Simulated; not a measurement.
**Ir: single-point calculation**

Ir (Fd-3m, 2 atoms in the cell), set up with DFT, PBEsol, plane waves, PAW.

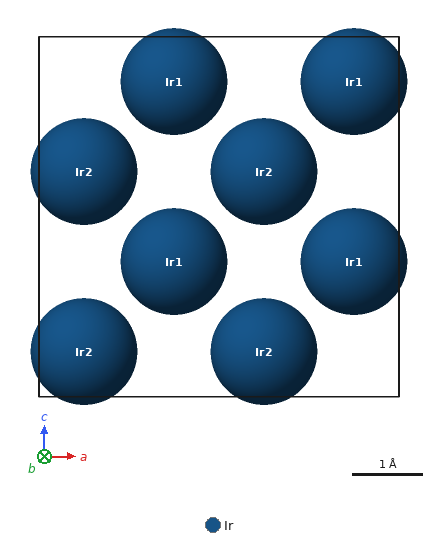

Fig. 1: The structure (spheres-only view of the cell 4 times as large as that of the calculation, set on its symmetry axes, along the b axis; atoms are numbered from 1 in the order of the input). An atom can appear more than once, as a periodic image.

### Input
```yaml
crystal:
  lattice:
    - [0.0, 2.608044437, 2.608044437]
    - [2.608044437, 0.0, 2.608044437]
    - [2.608044437, 2.608044437, 0.0]
  atoms:
    - { symbol: Ir, position: [-0.125, -0.125, -0.125] }
    - { symbol: Ir, position: [0.125, 0.125, 0.125] }
kpoints:
  mp_grid: { grid: [13, 13, 13], kspacing: 0.3 }
scf:
  occupations: { method: fermi_dirac, width: 0.05 }
  max_iter: 75
hamiltonian:
  xc: pbesol
  pseudopotentials: { kind: paw }
output:
  forces: true
  stress: true
  eigenvalues: true
  populations: true
```

Hardware: 1 thread of Arm Neoverse V1, 112 GiB of memory available, shared host.

Command:
```bash
dft run input.yaml --threads 1 --pin off --max-ram 2048MiB --backend cpu --events-out ev --progress --plain --runs-dir out
```

### The program's output
```
Error: invalid value for `kpoints.mp_grid.kspacing`: mutually exclusive with `grid` — set one or the other
```

### Outcome

- outcome: refused by the program
- space group (tolerance 0.01 Å): Fd-3m (227)

A setting was made wrong on purpose: a mesh with a zero or a mesh and a spacing (`kpoints.mp_grid.kspacing`). The program refused the input: “invalid value for `kpoints.mp_grid.kspacing`: mutually exclusive with `grid` — set one or the other”

Run time: the run behind this (2 atoms in its input) lasted 0.13 s of wall time on one thread of Arm Neoverse V1. The machine was shared, and the program was a development build.
